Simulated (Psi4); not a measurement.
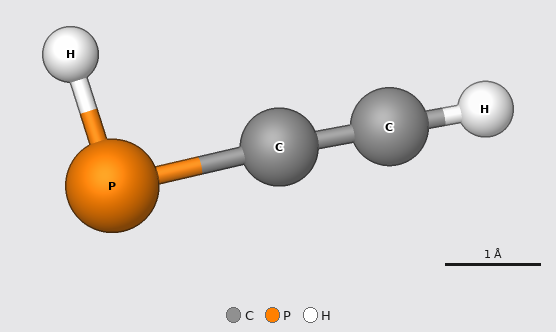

The structure (ball-and-stick view, seen at an oblique angle).

**Run report: C₂H₂P (charge −1), frequency calculation**

System: C₂H₂P, charge −1, SMILES C#C[PH-].
Method: HF/3-21G, RHF (Psi4 1.11).

The geometry was optimised with hf/3-21G (4 decimals).

Input file (run_ase.py)
```python
import numpy as np
from ase.calculators.psi4 import Psi4
from ase.io import read
from ase.vibrations import Vibrations

a = read('c2h2p.sdf')
calc = Psi4(atoms=a, method='scf', basis='3-21G', memory='1600MB', num_threads=1, charge=-1, multiplicity=1, label='calc')
a.calc = calc

vib = Vibrations(a, delta=0.02)
vib.run()
vib.summary()
```

File c2h2p.sdf
```

     RDKit          3D

  5  4  0  0  0  0  0  0  0  0999 V2000
   -1.1715   -0.6075   -0.0177 C   0  0  0  0  0  0  0  0  0  0  0  0
   -0.0291   -0.2418    0.0859 C   0  0  0  0  0  0  0  0  0  0  0  0
    1.7364    0.2443    0.2746 P   0  0  0  0  0  0  0  0  0  0  0  0
   -2.1661   -0.9287   -0.1062 H   0  0  0  0  0  0  0  0  0  0  0  0
    1.5462    1.5776   -0.2671 H   0  0  0  0  0  0  0  0  0  0  0  0
  2  1  3  0
  3  2  1  0
  4  1  1  0
  5  3  1  0
M  CHG  1   3  -1
M  END
$$$$
```

Run as:
```bash
python run_ase.py
```

The program's output
```
gradient() will perform analytic gradient computation.

   => Loading Basis Set <=

    Name: 3-21G
    Role: ORBITAL
    Keyword: BASIS

         ---------------------------------------------------------
                                   SCF
                              RHF Reference
                        1 Threads,   1525 MiB Core
         ---------------------------------------------------------

  ==> Geometry <==

    Molecular point group: c1
    Full point group: C1

    Geometry (in Angstrom), charge = -1, multiplicity = 1:

       Center              X                  Y                   Z               Mass
    ------------   -----------------  -----------------  -----------------  -----------------
         C           -1.851466474366    -0.572919325993    -0.175057834311    12.000000000000
         C           -0.709066474366    -0.207219325993    -0.071457834311    12.000000000000
         P            1.056433525634     0.278880674007     0.117242165689    30.973761998420
         H           -2.846066474366    -0.894119325993    -0.263557834311     1.007825032230
         H            0.866233525634     1.612180674007    -0.404457834311     1.007825032230

  Running in c1 symmetry.

  Rotational constants: A =      8.37718  B =      0.16854  C =      0.16522 [cm^-1]
  Rotational constants: A = 251141.46610  B =   5052.67619  C =   4953.02704 [MHz]
  Nuclear repulsion =   71.544134302882526

  Charge       = -1
  Multiplicity = 1
  Electrons    = 30
  Nalpha       = 15
  Nbeta        = 15

  ==> Algorithm <==

  SCF Algorithm Type is DF.
  DIIS enabled.
  MOM disabled.
  Fractional occupation disabled.
  Guess Type is SAD.
  Energy threshold   = 1.00e-08
  Density threshold  = 1.00e-08
  Integral threshold = 1.00e-12

  ==> Primary Basis <==

  Basis Set: 3-21G
    Blend: 3-21G
    Number of shells: 21
    Number of basis functions: 35
    Number of Cartesian functions: 35
    Spherical Harmonics?: false
    Max angular momentum: 1

   => Loading Basis Set <=

    Name: (3-21G AUX)
    Role: JKFIT
    Keyword: DF_BASIS_SCF

  ==> Integral Setup <==

  DFHelper Memory: AOs need 0.005 GiB; user supplied 1.118 GiB.
  SCF_SUBTYPE=INCORE selected. In-core MEM_DF algorithm will be used.
  Using in-core AOs.

  ==> MemDFJK: Density-Fitted J/K Matrices <==

    J tasked:                   Yes
    K tasked:                   Yes
    wK tasked:                   No
    Memory [MiB]:              1144
    Algorithm:                 Core
    Schwarz Cutoff:           1E-12
    Mask sparsity (%):       2.1224
    Fitting Condition:        1E-10

   => Auxiliary Basis Set <=

  Basis Set: (3-21G AUX)
    Blend: DEF2-UNIVERSAL-JKFIT
    Number of shells: 100
    Number of basis functions: 373
    Number of Cartesian functions: 373
    Spherical Harmonics?: false
    Max angular momentum: 4

  Minimum eigenvalue in the overlap matrix is 2.5410530367E-03.
  Reciprocal condition number of the overlap matrix is 7.3542556447E-04.
    Using symmetric orthogonalization.

  ==> Pre-Iterations <==

  SCF Guess: Superposition of Atomic Densities via on-the-fly atomic UHF (no occupation information).

   -------------------------
    Irrep   Nso     Nmo
   -------------------------
     A         35      35
   -------------------------
    Total      35      35
   -------------------------

  ==> Iterations <==

                           Total Energy        Delta E     RMS |[F,P]|

   @DF-RHF iter SAD:  -414.38653935274419   -4.14387e+02   0.00000e+00
   @DF-RHF iter   1:  -415.32896630468497   -9.42427e-01   8.08511e-03 ADIIS/DIIS
   @DF-RHF iter   2:  -415.38840433636909   -5.94380e-02   2.32159e-03 ADIIS/DIIS
   @DF-RHF iter   3:  -415.39309402470013   -4.68969e-03   6.11475e-04 ADIIS/DIIS
   @DF-RHF iter   4:  -415.39383705987188   -7.43035e-04   3.20731e-04 ADIIS/DIIS
   @DF-RHF iter   5:  -415.39398093177374   -1.43872e-04   1.10191e-04 ADIIS/DIIS
   @DF-RHF iter   6:  -415.39400105836268   -2.01266e-05   2.76986e-05 DIIS
   @DF-RHF iter   7:  -415.39400223969767   -1.18133e-06   6.35655e-06 DIIS
   @DF-RHF iter   8:  -415.39400233574878   -9.60511e-08   1.31999e-06 DIIS
   @DF-RHF iter   9:  -415.39400234112867   -5.37989e-09   5.07604e-07 DIIS
   @DF-RHF iter  10:  -415.39400234226673   -1.13806e-09   1.69273e-07 DIIS
   @DF-RHF iter  11:  -415.39400234240856   -1.41824e-10   3.09716e-08 DIIS
   @DF-RHF iter  12:  -415.39400234241225   -3.69482e-12   6.65530e-09 DIIS
  Energy and wave function converged.

  ==> Post-Iterations <==

    Orbital Energies [Eh]
    ---------------------

    Doubly Occupied:

       1A    -79.119673     2A    -10.984091     3A    -10.951879
       4A     -7.182602     5A     -5.068623     6A     -5.066855
       7A     -5.064548     8A     -0.821935     9A     -0.601046
      10A     -0.513797    11A     -0.314223    12A     -0.222415
      13A     -0.219649    14A     -0.145391    15A     -0.040547

    Virtual:

      16A      0.388962    17A      0.442866    18A      0.443133
      19A      0.473401    20A      0.502740    21A      0.713094
      22A      0.871086    23A      0.883590    24A      0.901602
      25A      1.001720    26A      1.182612    27A      1.182706
      28A      1.322027    29A      1.333800    30A      1.440702
      31A      1.470808    32A      1.495237    33A      1.753462
      34A      1.846336    35A      2.471492

    Final Occupation by Irrep:
              A
    DOCC [    15 ]
    NA   [    15 ]
    NB   [    15 ]

  @DF-RHF Final Energy:  -415.39400234241225

   => Energetics <=

    Nuclear Repulsion Energy =             71.5441343028825258
    One-Electron Energy =                -721.2417267355830290
    Two-Electron Energy =                 234.3035900902882247
    Total Energy =                       -415.3940023424122501

Computation Completed

Properties will be evaluated at   0.000000,   0.000000,   0.000000 [a0]

Properties computed using the SCF density matrix

 Multipole Moments:

 ------------------------------------------------------------------------------------
     Multipole            Electronic (a.u.)      Nuclear  (a.u.)        Total (a.u.)
 ------------------------------------------------------------------------------------

 L = 1.  Multiply by 2.5417464519 to convert [e a0] to [Debye]
 Dipole X            :          1.8771917           -2.8280276           -0.9508359
 Dipole Y            :         -0.5508663            0.4165704           -0.1342959
 Dipole Z            :          0.5867421           -0.7341155           -0.1473734
 Magnitude           :                                                    0.9715160

 ------------------------------------------------------------------------------------

	total time  =          0 seconds =       0.00 minutes

         ------------------------------------------------------------
                                   SCF GRAD
         ------------------------------------------------------------

  ==> Geometry <==

    Molecular point group: c1
    Full point group: C1

    Geometry (in Angstrom), charge = -1, multiplicity = 1:

       Center              X                  Y                   Z               Mass
    ------------   -----------------  -----------------  -----------------  -----------------
         C           -1.851466474366    -0.572919325993    -0.175057834311    12.000000000000
         C           -0.709066474366    -0.207219325993    -0.071457834311    12.000000000000
         P            1.056433525634     0.278880674007     0.117242165689    30.973761998420
         H           -2.846066474366    -0.894119325993    -0.263557834311     1.007825032230
         H            0.866233525634     1.612180674007    -0.404457834311     1.007825032230

  Nuclear repulsion =   71.544134302882526

  ==> Basis Set <==

  Basis Set: 3-21G
    Blend: 3-21G
    Number of shells: 21
    Number of basis functions: 35
    Number of Cartesian functions: 35
    Spherical Harmonics?: false
    Max angular momentum: 1

  ==> DFJKGrad: Density-Fitted SCF Gradients <==

    Gradient:                    1
    J tasked:                  Yes
    K tasked:                  Yes
    wK tasked:                  No
    Integrals threads:           1
    Memory [MiB]:             1144
    Schwarz Cutoff:          1E-12
    Fitting Condition:       1E-10

   => Auxiliary Basis Set <=

  Basis Set: (3-21G AUX)
    Blend: DEF2-UNIVERSAL-JKFIT
    Number of shells: 100
    Number of basis functions: 373
    Number of Cartesian functions: 373
    Spherical Harmonics?: false
    Max angular momentum: 4

  -Total Gradient:
     Atom            X                  Y                   Z
    ------   -----------------  -----------------  -----------------
       1       -0.000090874709    -0.000056599439    -0.000036924113
       2        0.000045348360    -0.000096166539     0.000060926290
       3       -0.000474264828     0.002411065944    -0.000969733169
       4        0.000051874539     0.000039199595     0.000017716731
       5        0.000467916641    -0.002297499561     0.000928014262

	total time  =          0 seconds =       0.00 minutes
```

Standard output
```
---------------------
  #    meV     cm^-1
---------------------
  0    2.9i     23.0i
  1    1.0i      8.2i
  2    0.1i      0.7i
  3    0.0i      0.3i
  4    0.1       0.5
  5    0.9       7.5
  6   50.3     405.9
  7   57.2     461.5
  8   73.8     595.1
  9   98.9     797.7
 10  113.5     915.7
 11  122.6     988.9
 12  273.4    2204.9
 13  279.2    2251.6
 14  454.8    3668.2
---------------------
Zero-point energy: 0.762 eV
```

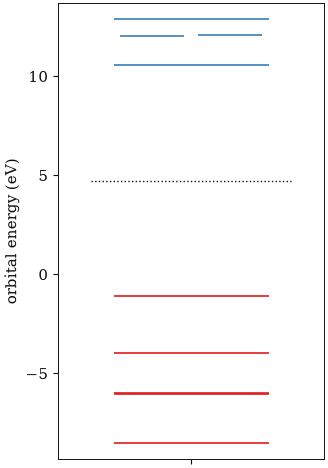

Orbital energies near the frontier; the dotted line parts filled from empty levels, and levels within 0.02 eV of each other stand side by side. Highest filled −1.11 eV, lowest empty 10.56 eV, 11.67 eV apart.

Summary

| quantity | value |
| --- | --- |
| outcome | converged |
| total energy | −415.394020 hartree |
| basis functions | 35 |
| HOMO | −1.11 eV |
| LUMO | 10.56 eV |
| hardware | 1 thread of Intel Xeon (Granite Rapids), 192 GiB of memory available, shared host |
| wall time | 12 s |
| peak memory | 0.24 GiB |
